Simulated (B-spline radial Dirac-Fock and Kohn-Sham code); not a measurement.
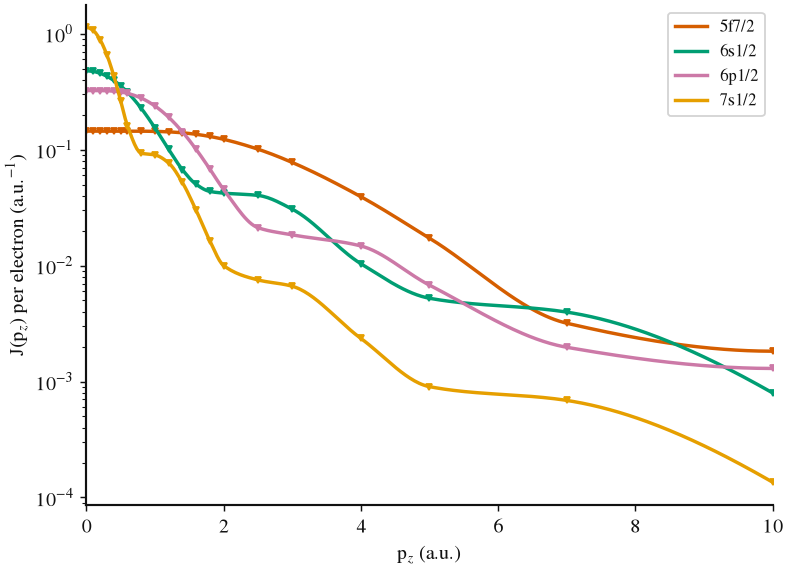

Compton profiles of the subshells 5f7/2, 6s1/2, 6p1/2 and 7s1/2, per electron. It refers to californium in charge state +3 (Cf³⁺), configuration [Rn] 5f8 7s1, which is not the ground configuration. Method: the impulse approximation on Dirac–Fock orbitals (average of configuration) (computed with a radial B-spline solver). Open shells are averaged over j.

Q: Which of the subshells shown has the highest J(0), and what does that say?

A: 7s1/2, J(0) = 1.13 a.u.⁻¹. J(0) is half the mean of 1/p, so of those shown it has the most weight at low momentum.

Q: Which of them has the largest mean momentum?

A: 5f7/2, ⟨p⟩ = 4.68 a.u.
